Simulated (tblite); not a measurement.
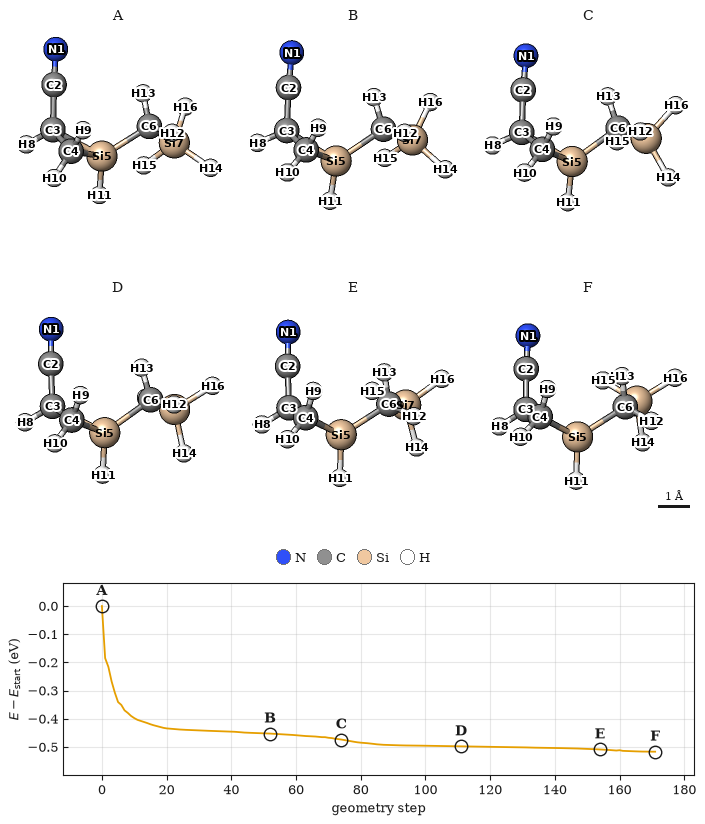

Frames of a relaxation of C4H9NSi2, marked on the history of the run. Style: ball-and-stick. Shown at a tilt.

The calculation used tblite 0.8.0, GFN2-xTB geometry optimisation, gas phase. 

**Describe the path.**

H15 moves most after the best rigid fit: 1.89 Å. By element the largest moves are H 1.89 Å, N 1.06 Å, C 0.73 Å, Si 0.52 Å. Among the contacts that change: C2–C3 1.468 → 1.404 Å, C3–Si5 1.852 → 1.916 Å, C3–C4 1.502 → 1.549 Å, Si5–C6 1.838 → 1.884 Å. Bond angles that change, for instance: Si5–C3–H8 112.7° → 119.8°, Si5–C6–Si7 107.9° → 114.8°, H12–C6–H13 111.4° → 106.6°. Among other motions, torsion angles change about Si5–C6 by about 50°, C6–Si7 by about 45°. Over 171 geometry steps the energy falls by 0.516 eV. The run took 2.1 s on 1 thread of Arm Neoverse N1 (shared host). From step 0 to 52: H15 moves most (0.46 Å), energy −0.452 eV. From step 52 to 74: H15 moves most (0.55 Å), energy −0.021 eV. From step 74 to 111: H14 moves most (0.53 Å), energy −0.024 eV. From step 111 to 154: H13 moves most (0.47 Å), energy −0.011 eV. From step 154 to 171: H15 moves most (0.41 Å), energy −0.008 eV.
